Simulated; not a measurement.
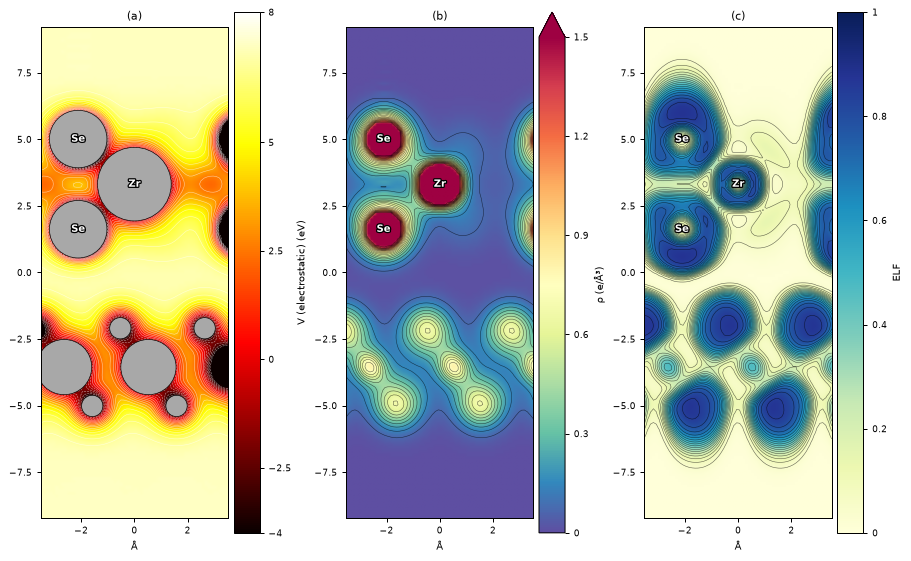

ZrSeS (slab). (a) electrostatic potential (local pseudopotential plus Hartree) felt by an electron; (b) valence pseudo-density; (c) ELF on the (110) plane of the calculation cell, a cut from vacuum to vacuum. Grey discs cover the atomic cores in the potential map.

A point of a scan over the structure, not its minimum; PAW files of the earlier set (soft_1).

These are results of DFT PBE+D3(BJ), scalar-relativistic, plane waves, PAW, not measurements.

Core electrons are frozen (PAW), and the valence fields are smoothed inside the atomic spheres.

**Interpret the plot.**

- The section cuts through Zr and Se sites.
- Atoms just off the plane (Zr, 0.9 Å away and S, 0.9 Å away) can leave unmarked features too.
- Zr–Se (2.71 Å): ρ at the midpoint is about 0.39 e/Å³; the ELF is about 0.50 at the midpoint.
- The density dies away to nearly zero in the vacuum.
- The features right at Zr lie inside the PAW spheres, where the map follows smoothed inner orbitals and isn't to be read closely.
- Outside the cores the potential energy rises away from the atoms and is highest in the vacuum; its zero is arbitrary.

Cost: the PBE+D3(BJ) single point behind this (6 atoms in its input) needed 47 s of wall time on one thread of Arm Neoverse V1, with a peak memory of 0.51 GiB. Command: `dft run input.yaml --threads 1 --pin off --max-ram 3072MiB --backend cpu --events-out ev --progress --plain --runs-dir out`. The host was shared with other jobs. The program was a development build.
